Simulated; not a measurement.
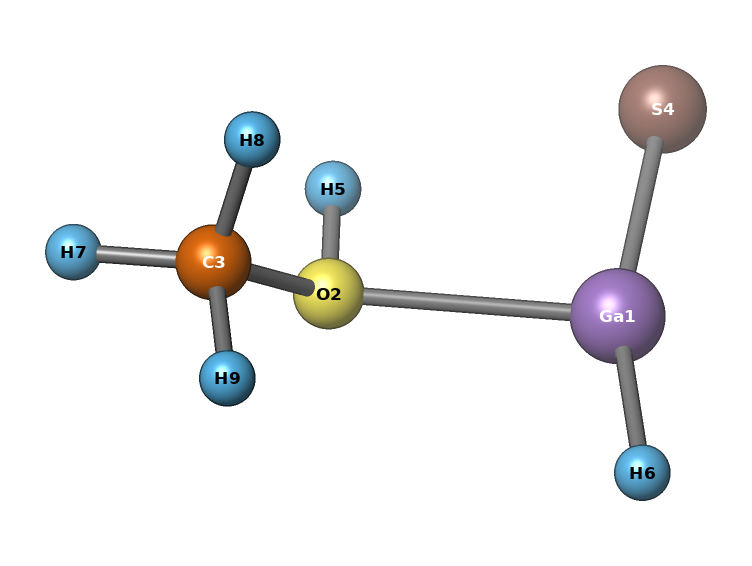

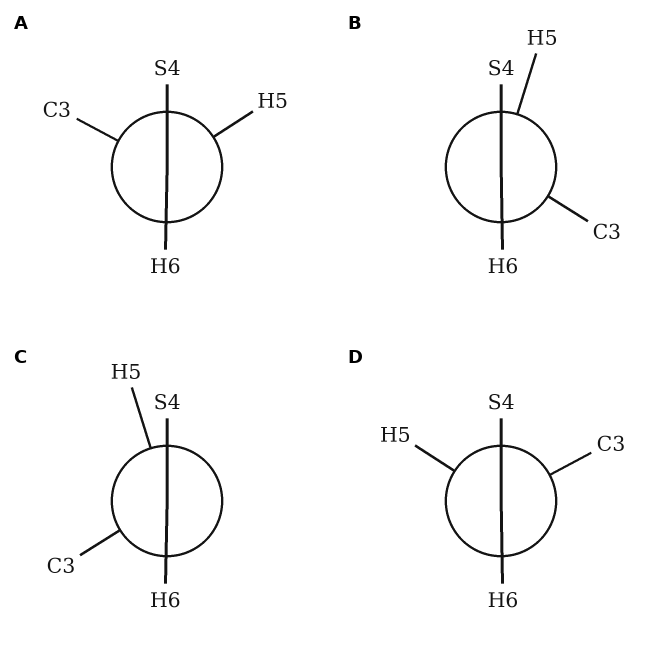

Depth is shown by fading: the farther an atom, the more it takes the colour of the background. Bonds that would overlap in a projection are set slightly apart. The geometry was computed by an optimisation with PBE0-D4/def2-TZVP.

Which Newman projection shows the view along Ga1–O2, with Ga1 in front?

C. The torsion angle S4–Ga1–O2–C3 is −122°, anticlinal.

Timing: the PBE0-D4/def2-TZVP run behind this (9 atoms in its input) took 73 s (wall time) on 4 threads of Intel Xeon at 2.5 GHz. The host was shared with other jobs. The program was a development build.
